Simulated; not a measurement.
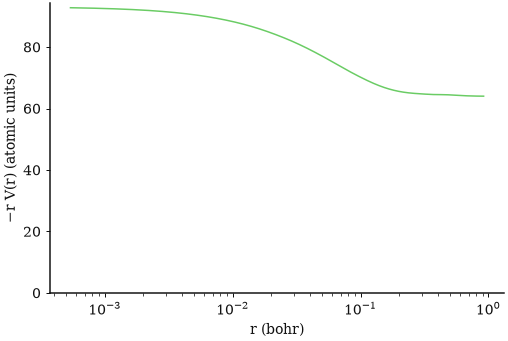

The Np⁶⁴⁺ ion in the configuration [Ar] 3d10 4s1 (high spin). All numbers are computed, not measured: scalar-relativistic Kohn-Sham, PBE, spin-polarised, spherical densities, finite nucleus (the in-house radial solver).

The plot shows the screened charge −r V(r) of the Kohn-Sham potential of spin up.

**What does the plot show?**

Close to the nucleus it reaches 92.8, near the nuclear charge 93; inside the finite nucleus, left of the plot, it would fall to zero. It falls through 78.5, midway between the nuclear and the ionic charge, at r = 0.043 bohr, and stands at 64.02 at the end of the plot (r = 0.92 bohr); the net charge is +64. The exact potential would level off one unit above the net charge.

Timing: the run behind this needed 0.16 s (wall time) on one thread (processor not recorded).
